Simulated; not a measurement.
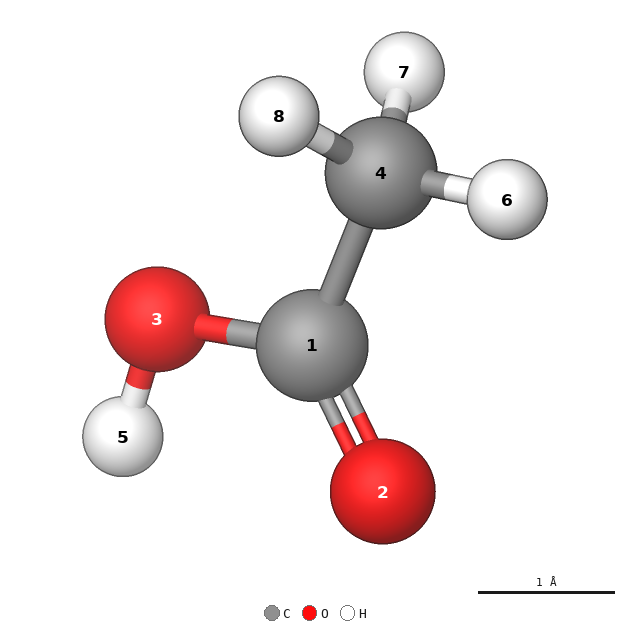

(Drawn from a calculation with the program.)

The view is orthographic, and the bar gives the scale. Geometry: a fixed input geometry, not necessarily a minimum.

Reconstruct the coordinates (Å) as seen: x to the right, y up, z towards the viewer, origin at the mean of the atomic positions.

```xyz
8
C2H4O2
C   -0.05  -0.56  -0.15
O    0.48  -1.64  -0.06
O   -1.19  -0.37  -0.83
C    0.46   0.71   0.45
H   -1.44  -1.24  -1.18
H    1.40   0.52   0.99
H    0.64   1.46  -0.34
H   -0.29   1.13   1.13
```
